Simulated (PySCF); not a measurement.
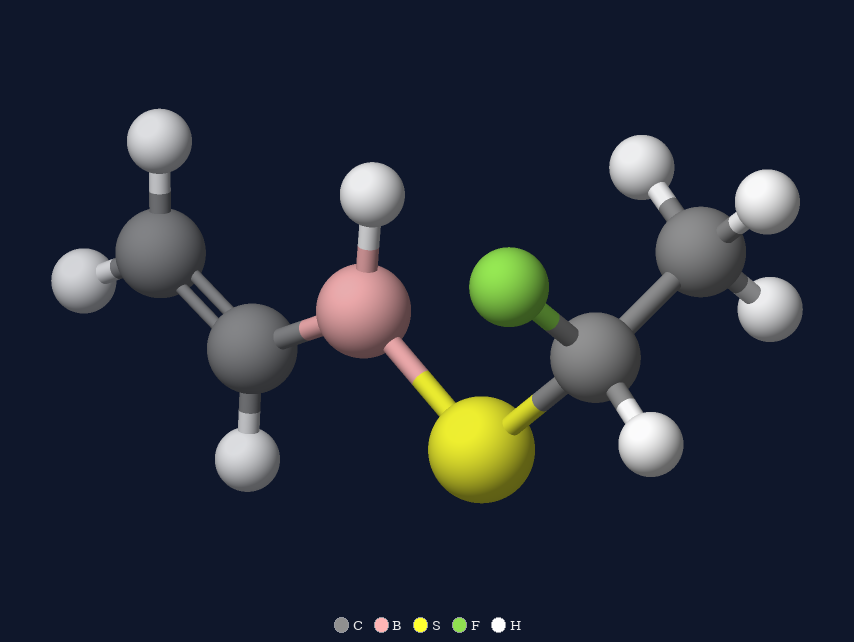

Computed geometry: GFN2-xTB optimisation. No frequency run is at hand to confirm it as a minimum. Method: B3LYP/pcJ-1, gas phase (PySCF 2.14.0).

What does the calculation give?

The species is C4H8BFS (`C=CBS[C@@H](C)F`).
- dipole moment: 1.48 D

The geometry is semi-empirical. Around B such bond lengths and angles can be off by a tenth of an ångström or more and by several degrees, and values that hang on the shape move with them.

Cost: the B3LYP/pcJ-1 indirect spin-spin coupling run behind this (15 atoms in its input) took 2.7 min (wall time) on one thread of Intel Xeon at 2.5 GHz, with a peak memory of 1.1 GiB. The host was shared, so the time is rough.
